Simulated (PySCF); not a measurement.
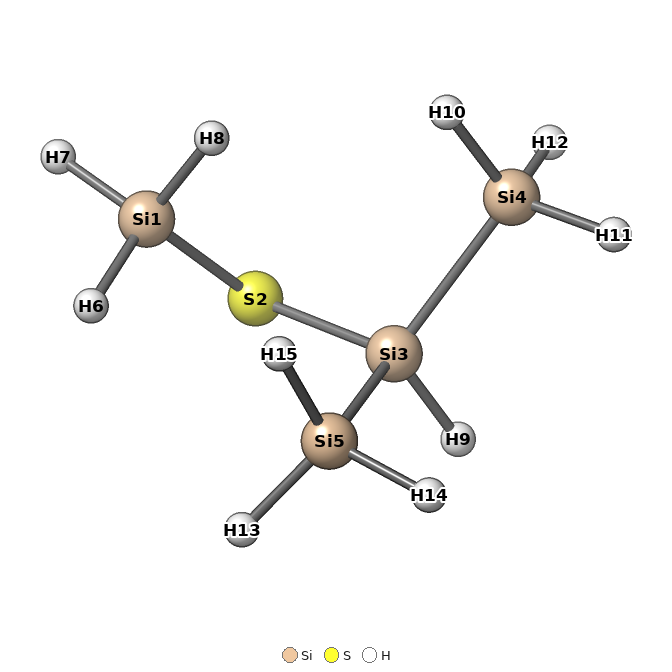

Computed geometry: PBE0-D3(BJ)/def2-SVP optimisation. No frequency run is at hand to confirm it as a minimum. Properties computed with B3LYP/pcJ-1 indirect spin-spin coupling, non-relativistic, gas phase (PySCF 2.14.0). Isotopes: 1H, 33S, 29Si.

Give the spin–spin coupling constants of these pairs, with the number of bonds between them: Si1/S2, Si4/H11, Si5/H15, Si3/H12, Si5/H12.

| pair | bonds apart | J (Hz) |
| --- | --- | --- |
| Si1, S2 | 1 | 27.8 |
| Si4, H11 | 1 | −205.5 |
| Si5, H15 | 1 | −211.9 |
| Si3, H12 | 2 | −5.2 |
| Si5, H12 | 3 | −11.0 |

Time and hardware: the B3LYP/pcJ-1 indirect spin-spin coupling run behind this (15 atoms in its input) needed 2.9 min of wall time on one thread of Arm Neoverse N1, with a peak memory of 1.1 GiB. The host was shared, so the time is rough.
